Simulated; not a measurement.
# 1 C2H2 + 6 C2H4 in a periodic box: molecular dynamics

The plan is to see how the packed molecules move, order and perhaps react. The start is relaxed first. Runs: 300 steps of 0.5 fs under a Langevin thermostat at 400 K; 400 steps of 0.5 fs under a Langevin thermostat and barostat at 400 K and 20 GPa. The molecules were packed at random to 0.574 g/cm³.

All numbers below are computed with an electronic-structure code (DFT PBE+D3(BJ), plane waves, PAW, scalar-relativistic, no spin polarisation).

## 1. The starting structure

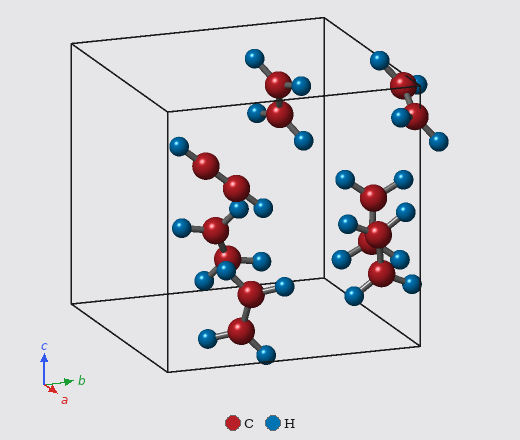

The starting structure, seen slightly off an axis (carbon red, hydrogen blue). Each atom of the cell is drawn once.

Its coordinates follow in the input file.

## 2. Preparing the start

File input.yaml:

```yaml
crystal:
  lattice:
    - [8.252372, 0.0, 0.0]
    - [0.0, 8.252372, 0.0]
    - [0.0, 0.0, 8.252372]
  atoms:
    - { symbol: C, position: [0.6045573, 0.2744864, 0.6439819] }
    - { symbol: C, position: [0.624446, 0.3879062, 0.5520113] }
    - { symbol: H, position: [0.6418776, 0.4873135, 0.4714031] }
    - { symbol: H, position: [0.5871257, 0.1750791, 0.7245901] }
    - { symbol: C, position: [0.1396189, 0.537667, 0.1386596] }
    - { symbol: C, position: [0.2000955, 0.4666849, 0.2708437] }
    - { symbol: H, position: [0.1501986, 0.6671792, 0.1188055] }
    - { symbol: H, position: [0.0773753, 0.4687933, 0.0455915] }
    - { symbol: H, position: [0.2623391, 0.5355585, 0.3639119] }
    - { symbol: H, position: [0.1895157, 0.3371727, 0.2906979] }
    - { symbol: C, position: [0.4840798, 0.6076605, 0.8909793] }
    - { symbol: C, position: [0.4058913, 0.6425137, 0.7537193] }
    - { symbol: H, position: [0.6058522, 0.6514085, 0.9141556] }
    - { symbol: H, position: [0.4291024, 0.5341382, 0.9850616] }
    - { symbol: H, position: [0.4608687, 0.7160361, 0.659637] }
    - { symbol: H, position: [0.2841189, 0.5987658, 0.7305431] }
    - { symbol: C, position: [0.9490916, 0.9704724, 0.8553868] }
    - { symbol: C, position: [0.8090873, 0.9783855, 0.9360383] }
    - { symbol: H, position: [1.0403677, 0.8803362, 0.8840866] }
    - { symbol: H, position: [0.9774186, 1.0538486, 0.757788] }
    - { symbol: H, position: [0.7807604, 0.8950094, 1.0336371] }
    - { symbol: H, position: [0.7178112, 1.0685217, 0.9073385] }
    - { symbol: C, position: [0.5303773, 0.9657937, 0.4326706] }
    - { symbol: C, position: [0.5446126, 0.9526561, 0.2720677] }
    - { symbol: H, position: [0.5368598, 1.0822386, 0.4933176] }
    - { symbol: H, position: [0.511734, 0.8605718, 0.5092233] }
    - { symbol: H, position: [0.5632559, 1.0578779, 0.195515] }
    - { symbol: H, position: [0.5381302, 0.8362111, 0.2114206] }
    - { symbol: C, position: [0.8564337, 0.3579374, 0.2090422] }
    - { symbol: C, position: [0.8064809, 0.3374806, 0.0565471] }
    - { symbol: H, position: [0.9245773, 0.4641791, 0.2457666] }
    - { symbol: H, position: [0.8309637, 0.2691716, 0.3025913] }
    - { symbol: H, position: [0.8319509, 0.4262464, -0.0370021] }
    - { symbol: H, position: [0.7383373, 0.2312389, 0.0198226] }
    - { symbol: C, position: [0.9725862, 0.816388, 0.422719] }
    - { symbol: C, position: [0.946607, 0.8395444, 0.26474] }
    - { symbol: H, position: [0.9937654, 0.9169163, 0.5047253] }
    - { symbol: H, position: [0.9736005, 0.6960777, 0.4756711] }
    - { symbol: H, position: [0.9455928, 0.9598547, 0.2117879] }
    - { symbol: H, position: [0.9254279, 0.7390161, 0.1827337] }
basis:
  ecutwfc: 420.0
kpoints:
  mp_grid: { grid: [1, 1, 1] }
hamiltonian:
  xc: pbe
  dispersion: d3bj
scf:
  occupations: { method: fermi_dirac, width: 0.05 }
  lower_state_search: "off"
relax:
  f_tol: 0.3
  max_steps: 15
  adjacent_minimum: "off"
```

Run with:

```sh
> dft run input.yaml --threads 1 --pin off --max-ram 3072MiB --backend cpu --events-out ev --progress --plain --runs-dir out
```

The log of the run, shortened:

```text
Warning: RAYON_NUM_THREADS=1 ignored (pool sized by the plan → 1); use --threads N
[...]
Pseudopotentials: kind: paw
Pseudopotential: C, paw, valence charge 4, recommended cutoff 420 eV (normal), C.paw
Pseudopotential: H, paw, valence charge 1, recommended cutoff 420 eV (normal), H.paw
Functional definition: PBE
[...]
Crystal: 40 atoms, lattice volume = 562.000 Å³
Basis set: ecut = 420 eV, 11067 PW (Γ), exchange–correlation on 120×120×120 points (8 copies of the dense FFT grid, shifted against one another)
Bands: 81, of which v1, the nominal top of the filled ones, is band 41 counted from 1 (40 counted from 0)
Symmetry: 1 space group operations
Space group: P1 (ITA 1), of the structure as read, at distance tolerance 8.3e-5 Å
k-points: 1
[...]
SCF iter   1: F=—  HF=-3923.797401 eV  |F-HF|=—  |Δ(HF+E_count)|=         —  Δρ=3.85e-3  dr2=1.16e-1  ethr=1.77e-3  ⟨swp⟩=6.0  Hψ=387  notcnv=0  defer=10
[...]
relax step   1: F+E_penalty+E_count = -3923.78502411 eV  Δ(F+E_penalty+E_count) = +0.000e0 eV  max|allowed force component| = 1.045e0 eV/Å  Δτ_max = 0.0000 Å  (6 SCF iters, dr2 threshold 1.00e-4 eV, accepted)
[...]
relax step   2: F+E_penalty+E_count = -3924.18613418 eV  Δ(F+E_penalty+E_count) = -4.011e-1 eV  max|allowed force component| = 4.371e-1 eV/Å  Δτ_max = 0.1946 Å  (10 SCF iters, accepted)
[...]
SCF iter   4: F=—  HF=-3924.471545 eV  |F-HF|=—  |Δ(HF+E_count)|=   1.69e-2  Δρ=1.00e-3  dr2=3.83e-3  ethr=1.19e-4  ⟨swp⟩=2.0  Hψ=98  notcnv=0  defer=31
```

## 3. More of the same log: start relaxed

The log, continued:

```text
SCF iter   5: F=—  HF=-3924.471736 eV  |F-HF|=—  |Δ(HF+E_count)|=   1.91e-4  Δρ=4.00e-4  dr2=1.24e-3  ethr=4.66e-6  ⟨swp⟩=2.0  Hψ=89  notcnv=0  defer=31
SCF iter   6: F=—  HF=-3924.471504 eV  |F-HF|=—  |Δ(HF+E_count)|=   2.32e-4  Δρ=7.02e-5  dr2=4.16e-5  ethr=1.51e-6  ⟨swp⟩=3.0  Hψ=91  notcnv=0  defer=31
SCF iter   7: F=—  HF=-3924.471897 eV  |F-HF|=—  |Δ(HF+E_count)|=   3.93e-4  Δρ=2.78e-5  dr2=5.77e-6  ethr=5.07e-8  ⟨swp⟩=3.0  Hψ=140  notcnv=0  defer=31
SCF iter   8: F=—  HF=-3924.471897 eV  |F-HF|=—  |Δ(HF+E_count)|=   4.09e-7  Δρ=1.43e-5  dr2=1.59e-6  ethr=7.04e-9  ⟨swp⟩=2.0  Hψ=90  notcnv=0  defer=31
SCF iter   9: F=—  HF=-3924.471897 eV  |F-HF|=—  |Δ(HF+E_count)|=   2.71e-7  Δρ=4.52e-6  dr2=1.14e-7  ethr=1.94e-9  ⟨swp⟩=2.0  Hψ=90  notcnv=0  defer=31
SCF iter  10: F=-3924.471897 eV  HF=-3924.471897 eV  |F-HF|=1.41e-9  |Δ(HF+E_count)|=   2.35e-9  Δρ=1.19e-6  dr2=8.82e-9  ethr=1.22e-10  ⟨swp⟩=4.0  Hψ=188  notcnv=0
SCF 3 converged in 10 iterations: F = -3924.471897 eV  dr2 = 8.82e-9
relax step   3: F+E_penalty+E_count = -3924.47189662 eV  Δ(F+E_penalty+E_count) = -2.858e-1 eV  max|allowed force component| = 2.913e-1 eV/Å  Δτ_max = 0.1930 Å  (10 SCF iters, accepted)
SCF converged after 10 iterations
Free energy (F): -3924.471897 eV
Harris-Foulkes:  -3924.471897 eV  (|F-HF|=1.41e-9)
Internal energy: -3924.471897 eV  (E = F + TS)
E sigma→0 (E₀):  -3924.471897 eV
Fermi energy:    -0.769706 eV
--- Per-component energies (eV) ---
  E_band       = -699.079070
  E_kinetic    = 1611.506959
  E_local      = -4860.091384  (includes V_loc(G=0)·N_el)
  E_nonlocal   = 432.471571
  E_hartree    = 1675.436839
  E_xc         = -896.951453
  E_vxc        = -1119.950797  (∫ρ·V_xc dr)
  E_paw        = -1405.977633  (= ΣΔE_a)
  E_vpaw       = -113.854752  (= ΣTr[D̂ρ^β])
  E_aug_tail   = -0.035613  (compensation charges beyond the density's cutoff)
  E_ewald      = -479.303016
  E_disp       = -1.528166  (pairwise vdW)
  E_smearing   = -0.000000  (= −TS)
  E_closure    = 0.000000  (closes the sum)
  Σ components = -3924.471897   (vs F -3924.471897, Δ=0.00e0)
--- Forces (eV/Å), atoms counted from 1 ---
  atom   1  C      0.07003622     0.06688213     0.04694564
  atom   2  C      0.01906502     0.02801629     0.05562790
  atom   3  H      0.00611792     0.03773833    -0.01396650
  atom   4  H     -0.02373861     0.06931958     0.00711626
  atom   5  C     -0.06368955    -0.02336602     0.01025232
  atom   6  C     -0.00370508    -0.11728505     0.03743698
  atom   7  H      0.12842291    -0.08408131     0.01347368
  atom   8  H      0.18006660     0.04994617     0.09775568
  atom   9  H      0.01657276    -0.01684193    -0.07466318
  atom  10  H      0.06897525     0.18678682    -0.06369657
  atom  11  C      0.01349853     0.03625387    -0.05390008
  atom  12  C      0.02216927    -0.02631080     0.11778978
  atom  13  H     -0.00767275     0.02954171    -0.03433168
  atom  14  H      0.03564326     0.02356296     0.02229186
  atom  15  H     -0.02456834     0.02484986     0.01277519
  atom  16  H     -0.04544859     0.00873525     0.02828712
  atom  17  C     -0.21473224    -0.02568347     0.09624396
  atom  18  C      0.29125673    -0.04603209    -0.04753543
  atom  19  H     -0.00490456     0.02381971     0.01554919
  atom  20  H     -0.00845532     0.00552730    -0.00715099
  atom  21  H     -0.05493856    -0.06307199    -0.11860912
  atom  22  H     -0.02157357    -0.08782851    -0.07649253
  atom  23  C      0.00415353    -0.02124654    -0.08918827
  atom  24  C     -0.03539544    -0.03237886    -0.00707646
  atom  25  H     -0.05119557     0.03081556    -0.04566887
  atom  26  H     -0.02567920    -0.05518221    -0.02340140
  atom  27  H     -0.03852336     0.04566156    -0.04401593
  atom  28  H     -0.03613250    -0.04744583    -0.07546610
  atom  29  C      0.05083116    -0.22980088     0.00105656
  atom  30  C      0.05360309     0.17175566     0.06746436
  atom  31  H     -0.08569856     0.03533637     0.08797508
  atom  32  H     -0.10169238     0.10916226    -0.12247050
  atom  33  H     -0.05915971    -0.01825252     0.09409848
  atom  34  H     -0.12939574    -0.09893003    -0.05579566
  atom  35  C     -0.00252152    -0.01243284    -0.02943370
  atom  36  C      0.01777294     0.02013118     0.08332564
  atom  37  H      0.04415697    -0.00630483     0.04058252
  atom  38  H     -0.00159657    -0.04927351     0.05099435
  atom  39  H     -0.00494962     0.08430623    -0.00815075
  atom  40  H      0.02299850    -0.02637168     0.00397701
  max |Σ_I F_I| component: 2.79e-5 eV/Å
--- Relaxed structure (3 steps of the walk, 3 accepted, 0 SCFs on fresh bases) ---
  F+E_penalty+E_count = -3924.47189662 eV   max|allowed force component| = 2.913e-1 eV/Å
  atoms:
    - { symbol: C, position: [0.6087421408283433, 0.2831164606316972, 0.6451201791356432] }
    - { symbol: C, position: [0.6304210608827664, 0.3937785478005136, 0.5522246069460662] }
    - { symbol: H, position: [0.6491064324090285, 0.49189610463180117, 0.46964701197591713] }
    - { symbol: H, position: [0.5888055449275771, 0.1848901240348357, 0.727228314150404] }
    - { symbol: C, position: [0.1711657945005401, 0.5390149251702464, 0.1343328442779759] }
    - { symbol: C, position: [0.22161094927914968, 0.46787235138758787, 0.2703274493156647] }
    - { symbol: H, position: [0.18396812325728779, 0.6691204361810484, 0.11456351117127138] }
    - { symbol: H, position: [0.10737289236629954, 0.4709480111117776, 0.039821072581121136] }
    - { symbol: H, position: [0.27955893432592155, 0.5363739187119613, 0.36773192791187753] }
    - { symbol: H, position: [0.20364259447514851, 0.33792643587936533, 0.29217721675437436] }
    - { symbol: C, position: [0.4843294022123185, 0.6135724359080732, 0.8970780209871687] }
    - { symbol: C, position: [0.4017461530304124, 0.6462132480645142, 0.7623510388182159] }
    - { symbol: H, position: [0.6076787361888755, 0.6574172878080932, 0.9147653686937032] }
    - { symbol: H, position: [0.43332426084681075, 0.5388572150304098, 0.9931746891372173] }
    - { symbol: H, position: [0.4546053237624238, 0.7176090957764599, 0.6648709758574197] }
    - { symbol: H, position: [0.27999921331754885, 0.5993670273142294, 0.7413776380196446] }
    - { symbol: C, position: [0.9484154203982054, 0.961002399503177, 0.8454634843632314] }
    - { symbol: C, position: [0.802008232181726, 0.9575555719631027, 0.914067291501695] }
    - { symbol: H, position: [1.0449021537604608, 0.8785384568733356, 0.8827290890796847] }
    - { symbol: H, position: [0.978017500045964, 1.0473893695530399, 0.7500652270227205] }
    - { symbol: H, position: [0.7728875835786323, 0.8767186263455107, 1.014087047857264] }
    - { symbol: H, position: [0.7068986438389084, 1.0415577281085364, 0.878681892140604] }
    - { symbol: C, position: [0.5230362141747056, 0.9654686917172924, 0.42134808544101326] }
    - { symbol: C, position: [0.5358587935279066, 0.9530311582711201, 0.2613449463264191] }
    - { symbol: H, position: [0.5306890591502653, 1.0820844838346022, 0.4817725432540333] }
    - { symbol: H, position: [0.5080614689571025, 0.859508677276994, 0.49825068307709575] }
    - { symbol: H, position: [0.5538715078484892, 1.0596706594631506, 0.1856822870142787] }
    - { symbol: H, position: [0.530731487027357, 0.8362526323954327, 0.20002580600520753] }
    - { symbol: C, position: [0.8316096724187698, 0.35783037606718293, 0.21975328379087333] }
    - { symbol: C, position: [0.7886890124280378, 0.3446414680665808, 0.06477443273354641] }
    - { symbol: H, position: [0.9044265992028996, 0.4591429591712713, 0.26194076584093107] }
    - { symbol: H, position: [0.8051278887149799, 0.26290388586656155, 0.30851164152232313] }
    - { symbol: H, position: [0.8199896175825651, 0.4354689433678026, -0.02653867606528256] }
    - { symbol: H, position: [0.7228329808462193, 0.23997264605656682, 0.021504991371928055] }
    - { symbol: C, position: [0.9764939770667169, 0.8159303274401304, 0.4337064175720892] }
    - { symbol: C, position: [0.9502480096250879, 0.8432981744510739, 0.27719488920342683] }
    - { symbol: H, position: [1.0001873106958785, 0.914978869976792, 0.5172295318704918] }
    - { symbol: H, position: [0.9744974750359009, 0.6939385005809041, 0.4842602181120337] }
    - { symbol: H, position: [0.953207567347004, 0.9646883610495294, 0.22622126454560276] }
    - { symbol: H, position: [0.9241274679357662, 0.7447912071576975, 0.1933581906851055] }
```

Run time: 12 s. Hardware: 1 thread of Arm Neoverse V1, shared host; peak memory 0.47 GiB.

The steps of the relaxation:

```tsv
step	energy from step 1 (eV/cell)	largest force component (eV/Å)
1	0.0000	1.0455
2	-0.4011	0.4371
3	-0.6869	0.2913
```

Step 1 is the start.

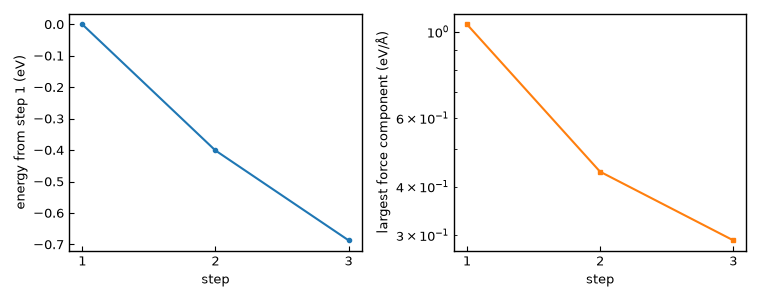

Energy and largest force along the relaxation.

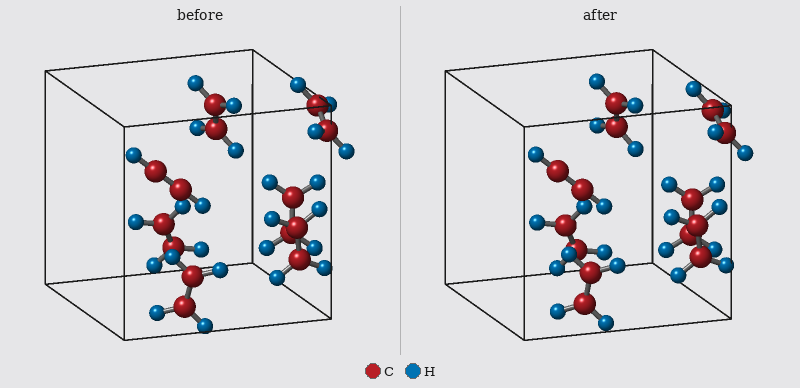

Before and after, at one scale. Each atom of the cell is drawn once.

Largest move: H22, 0.34 Å.

[end of part 1 of 3]
